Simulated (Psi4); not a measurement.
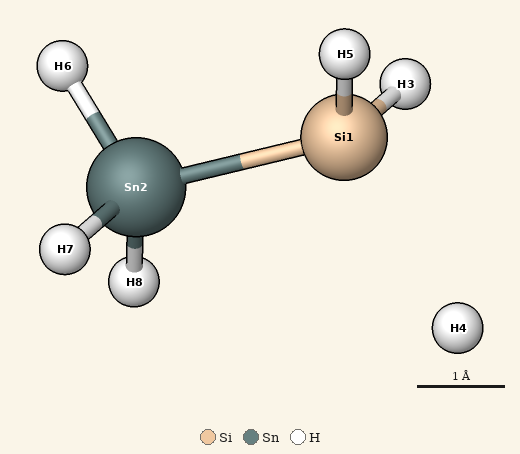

The input geometry (ball-and-stick view, seen at a tilt; atoms are numbered from 1 in the order of the input). Sticks mark near contacts.

## Single-point calculation of SnSiH6 (part 1 of 2)

- system: SnSiH6
- method: TPSSh/def2-SVP, UKS, dispersion D3(BJ), core potentials def2 (Psi4 1.11)

### Output
```
Psi4 1.11 release

   => Loading Basis Set <=

    Name: DEF2-SVP
    Role: ORBITAL
    Keyword: BASIS

    !!!  WARNING: ECP capability is in beta. Please check occupations closely.  !!!

         ---------------------------------------------------------
                                   SCF
                              UHF Reference
                        1 Threads,   1525 MiB Core
         ---------------------------------------------------------

  ==> Geometry <==

    Molecular point group: c1
    Full point group: C1

    Geometry (in Angstrom), charge = 0, multiplicity = 1:

       Center              X                  Y                   Z               Mass
    ------------   -----------------  -----------------  -----------------  -----------------
         SI           0.006311139544     0.003646539501    -2.043882271028    27.976926534650
         SN           0.006311139544     0.003646539501     0.516534728972   119.902201630000
         H            0.006311139544     1.399347727648    -2.556023986385     1.007825032230
         H           -2.168204233995    -1.252563888794    -2.968216761396     1.007825032230
         H            1.215436289699    -0.693517284516    -2.556049560244     1.007825032230
         H            1.395840809647     0.791480485227     1.120358990057     1.007825032230
         H           -0.005657461421    -1.592825559734     1.122233364239     1.007825032230
         H           -1.369766067850     0.813018301388     1.122487547058     1.007825032230

  Running in c1 symmetry.

  Rotational constants: A =      0.94232  B =      0.09282  C =      0.09068 [cm^-1]
  Rotational constants: A =  28250.05045  B =   2782.81107  C =   2718.54788 [MHz]
  Nuclear repulsion =  114.896950065758546

  Charge       = 0
  Multiplicity = 1
  Electrons    = 42
  Nalpha       = 21
  Nbeta        = 21

  ==> Algorithm <==

  SCF Algorithm Type is DF.
  DIIS enabled.
  MOM disabled.
  Fractional occupation disabled.
  Guess Type is SAD.
  Energy threshold   = 1.00e-06
  Density threshold  = 1.00e-06
  Integral threshold = 1.00e-12

  ==> Primary Basis <==

  Basis Set: DEF2-SVP
    Blend: DEF2-SVP
    Number of shells: 36
    Number of basis functions: 74
    Number of Cartesian functions: 77
    Spherical Harmonics?: true
    Max angular momentum: 2

  Core potential: DEF2-SVP
    Number of shells: 4
    Number of ECP primitives: 18
    Number of ECP core electrons: 28
    Max angular momentum: 3

   => Loading Basis Set <=

    Name: (DEF2-SVP AUX)
    Role: JKFIT
    Keyword: DF_BASIS_SCF

  ==> Integral Setup <==

  DFHelper Memory: AOs need 0.021 GiB; user supplied 1.118 GiB.
  SCF_SUBTYPE=INCORE selected. In-core MEM_DF algorithm will be used.
  Using in-core AOs.

  ==> MemDFJK: Density-Fitted J/K Matrices <==

    J tasked:                   Yes
    K tasked:                   Yes
    wK tasked:                   No
    Memory [MiB]:              1144
    Algorithm:                 Core
    Schwarz Cutoff:           1E-12
    Mask sparsity (%):       2.2644
    Fitting Condition:        1E-10

   => Auxiliary Basis Set <=

  Basis Set: (DEF2-SVP AUX)
    Blend: DEF2-UNIVERSAL-JKFIT
    Number of shells: 120
    Number of basis functions: 454
    Number of Cartesian functions: 584
    Spherical Harmonics?: true
    Max angular momentum: 5

  Minimum eigenvalue in the overlap matrix is 8.1378076159E-03.
  Reciprocal condition number of the overlap matrix is 1.9378176045E-03.
    Using symmetric orthogonalization.

  ==> Pre-Iterations <==

  SCF Guess: Superposition of Atomic Densities via on-the-fly atomic UHF (no occupation information).

   -------------------------
    Irrep   Nso     Nmo
   -------------------------
     A         74      74
   -------------------------
    Total      74      74
   -------------------------

  ==> Iterations <==

                           Total Energy        Delta E     RMS |[F,P]|

   @DF-UHF iter SAD:  -503.41829423963088   -5.03418e+02   0.00000e+00
  Mixing beta HOMO/LUMO orbitals (21,22)
   @DF-UHF iter   1:  -505.46715573224697   -2.04886e+00   2.65068e-03 ADIIS/DIIS
   @DF-UHF iter   2:  -505.42075246676893    4.64033e-02   2.92782e-03 ADIIS/DIIS
   @DF-UHF iter   3:  -505.52092018251062   -1.00168e-01   1.24467e-03 ADIIS/DIIS
   @DF-UHF iter   4:  -505.53591555958866   -1.49954e-02   5.48450e-04 ADIIS/DIIS
   @DF-UHF iter   5:  -505.54073511026883   -4.81955e-03   2.71034e-04 ADIIS/DIIS
   @DF-UHF iter   6:  -505.54222423887740   -1.48913e-03   1.57054e-04 ADIIS/DIIS
   @DF-UHF iter   7:  -505.54289552057298   -6.71282e-04   5.34659e-05 DIIS
   @DF-UHF iter   8:  -505.54296380182615   -6.82813e-05   1.76856e-05 DIIS
   @DF-UHF iter   9:  -505.54296985216502   -6.05034e-06   6.24988e-06 DIIS
   @DF-UHF iter  10:  -505.54297054545765   -6.93293e-07   2.60568e-06 DIIS
   @DF-UHF iter  11:  -505.54297067445327   -1.28996e-07   8.50062e-07 DIIS
  Energy and wave function converged.

    Wavefunction stable under totally symmetric rotations.
    Lowest totally symmetric eigenvalue: 0.144972
    Lowest UHF->UHF stability eigenvalues:
       A 0.144972

    Stability analysis over.

  ==> Post-Iterations <==

   @Spin Contamination Metric:   7.619263070E-01
   @S^2 Expected:                0.000000000E+00
   @S^2 Observed:                7.619263070E-01
   @S   Expected:                0.000000000E+00
   @S   Observed:                0.000000000E+00

    Orbital Energies [Eh]
    ---------------------

    Alpha Occupied:

       1A    -68.774282     2A     -6.144258     3A     -5.865539
       4A     -4.255184     5A     -4.255039     6A     -4.247865
       7A     -4.054594     8A     -4.054074     9A     -4.054046
      10A     -1.322946    11A     -1.322751    12A     -1.321267
      13A     -1.316789    14A     -1.316672    15A     -0.708268
      16A     -0.636973    17A     -0.494222    18A     -0.481901
      19A     -0.445005    20A     -0.444564    21A     -0.390439

    Alpha Virtual:

      22A      0.037893    23A      0.122052    24A      0.130203
      25A      0.157675    26A      0.176066    27A      0.198615
      28A      0.204685    29A      0.302113    30A      0.346471
      31A      0.350291    32A      0.360714    33A      0.405834
      34A      0.451038    35A      0.483356    36A      0.511678
      37A      0.538102    38A      0.580456    39A      0.601766
      40A      0.620552    41A      0.663369    42A      0.687323
      43A      0.711263    44A      0.728278    45A      0.746911
      46A      0.758265    47A      0.810975    48A      0.941538
      49A      1.001400    50A      1.011929    51A      1.135994
      52A      1.160972    53A      1.621307    54A      1.623364
      55A      1.628516    56A      1.686835    57A      1.707711
      58A      1.730036    59A      1.735463    60A      1.826721
      61A      1.829670    62A      1.841426    63A      1.925230
      64A      1.928463    65A      1.974330    66A      2.053232
      67A      2.196249    68A      2.199469    69A      2.304214
      70A      2.474387    71A     15.380492    72A     15.384721
      73A     15.447485    74A     52.387946

    Beta Occupied:

       1A    -68.779313     2A     -6.151671     3A     -5.865747
       4A     -4.266891     5A     -4.258662     6A     -4.258525
       7A     -4.055004     8A     -4.054225     9A     -4.054076
      10A     -1.323300    11A     -1.323080    12A     -1.321450
      13A     -1.317012    14A     -1.316796    15A     -0.737600
      16A     -0.650370    17A     -0.499834    18A     -0.454275
      19A     -0.443873    20A     -0.407013    21A     -0.334401

    Beta Virtual:

      22A      0.075136    23A      0.117945    24A      0.123577
      25A      0.135281    26A      0.168818    27A      0.178371
      28A      0.192480    29A      0.299415    30A      0.346521
      31A      0.348845    32A      0.352541    33A      0.400057
      34A      0.448535    35A      0.468687    36A      0.492491
      37A      0.533849    38A      0.551642    39A      0.601004
      40A      0.609852    41A      0.682030    42A      0.693746
      43A      0.716103    44A      0.720029    45A      0.728818
      46A      0.788987    47A      0.799359    48A      0.927837
      49A      1.000504    50A      1.006885    51A      1.129034
      52A      1.153173    53A      1.627518    54A      1.680689
      55A      1.714705    56A      1.716633    57A      1.737039
      58A      1.753780    59A      1.809184    60A      1.821442
      61A      1.830668    62A      1.851840    63A      1.924618
      64A      1.927214    65A      1.972439    66A      2.052412
      67A      2.196633    68A      2.197333    69A      2.301810
      70A      2.470813    71A     15.380567    72A     15.384578
      73A     15.446903    74A     52.387886

    Final Occupation by Irrep:
              A
    DOCC [    21 ]
    SOCC [     0 ]
    NA   [    21 ]
    NB   [    21 ]

  @DF-UHF Final Energy:  -505.54297067445327

   => Energetics <=

    Nuclear Repulsion Energy =            114.8969500657585456
    One-Electron Energy =               -1009.1000902669170500
    Two-Electron Energy =                 388.6601695267052037
    Total Energy =                       -505.5429706744532723

  UHF NO Occupations:
  HONO-2 :   19  A 1.9996894
  HONO-1 :   20  A 1.9978917
  HONO-0 :   21  A 1.4935847
  LUNO+0 :   22  A 0.5064153
  LUNO+1 :   23  A 0.0021083
  LUNO+2 :   24  A 0.0003106
  LUNO+3 :   25  A 0.0001888

Computation Completed

Properties will be evaluated at   0.000000,   0.000000,   0.000000 [a0]

Properties computed using the SCF density matrix

 Multipole Moments:

 ------------------------------------------------------------------------------------
     Multipole            Electronic (a.u.)      Nuclear  (a.u.)        Total (a.u.)
 ------------------------------------------------------------------------------------

 L = 1.  Multiply by 2.5417464519 to convert [e a0] to [Debye]
 Dipole X            :          1.4253852           -1.3206134            0.1047718
 Dipole Y            :          0.8235744           -0.7630427            0.0605317
 Dipole Z            :         41.5294857          -41.5093427            0.0201430
 Magnitude           :                                                    0.1226660

 ------------------------------------------------------------------------------------

	total time  =          5 seconds =       0.08 minutes

   => Loading Basis Set <=

    Name: DEF2-SVP
    Role: ORBITAL
    Keyword: BASIS

    !!!  WARNING: ECP capability is in beta. Please check occupations closely.  !!!

   => TPSSH-D3(BJ): Empirical Dispersion <=

        s6 =       1.000000
        s8 =       2.238200
        a1 =       0.452900
        a2 =       4.655000

         ---------------------------------------------------------
                                   SCF
                              UKS Reference
                        1 Threads,   1525 MiB Core
         ---------------------------------------------------------

  ==> Geometry <==

    Molecular point group: c1
    Full point group: C1

    Geometry (in Angstrom), charge = 0, multiplicity = 1:
```

Timing: the Psi4 run behind this (8 atoms in its input) took 46 s of wall time on one thread of Intel Xeon at 2.5 GHz (Skylake/Cascade Lake). Launch command: `psi4 h6sisn.dat h6sisn.out -n 1`. The host was shared, so the time is rough.
